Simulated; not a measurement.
# TiN/LiF/Ag, plane by plane

A film of LiF between TiN and Ag, with empty space beyond the electrodes. The atoms were relaxed with PBE.

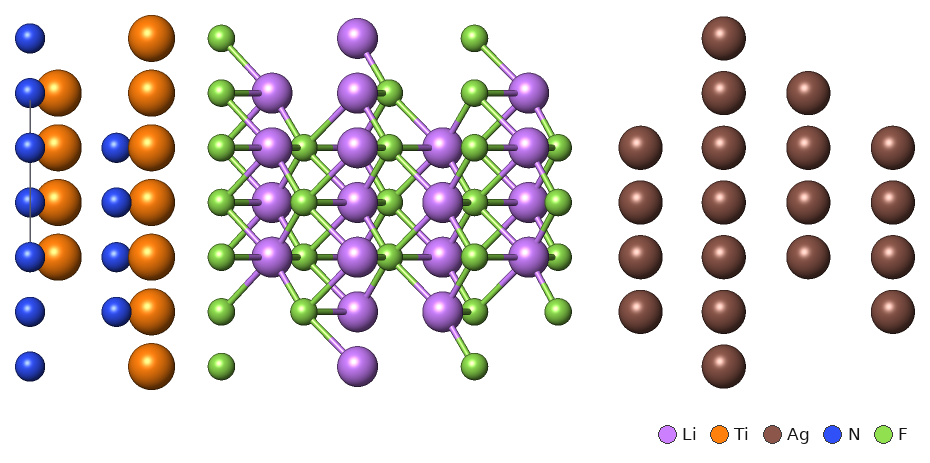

LiF has the rock-salt structure here. Left to right the picture shows four planes of TiN, nine planes that each hold Li or F, and four planes of Ag. From its first to its last plane the LiF film measures 9.25 Å. Next to it the electrodes' nearest planes stand 1.92 Å away on the left and 2.26 Å on the right. To share one net in the plane, the materials are stretched (+) or compressed (−) along the interface: LiF by +4.4 % and Ag by +2.4 %.

```
plane  atoms  distance to the next (Å)
    1    1 N                      0.77
    2   1 Ti                      1.60
    3    1 N                      0.96
    4   1 Ti                      1.92
    5    1 F                      1.39
    6   1 Li                      0.88
    7    1 F                      1.47
    8   1 Li                      0.87
    9    1 F                      1.47
   10   1 Li                      0.87
   11    1 F                      1.49
   12   1 Li                      0.81
   13    1 F                      2.26
   14   1 Ag                      2.29
   15   1 Ag                      2.32
   16   1 Ag                      2.32
   17   1 Ag
```

Run time: 1.9 min on 4 threads of Arm Neoverse V1, shared host (relaxation of atoms, PBE, Li4Ti2Ag4N2F5, 17 atoms, k-mesh 12×12×1, cutoff 420 eV).
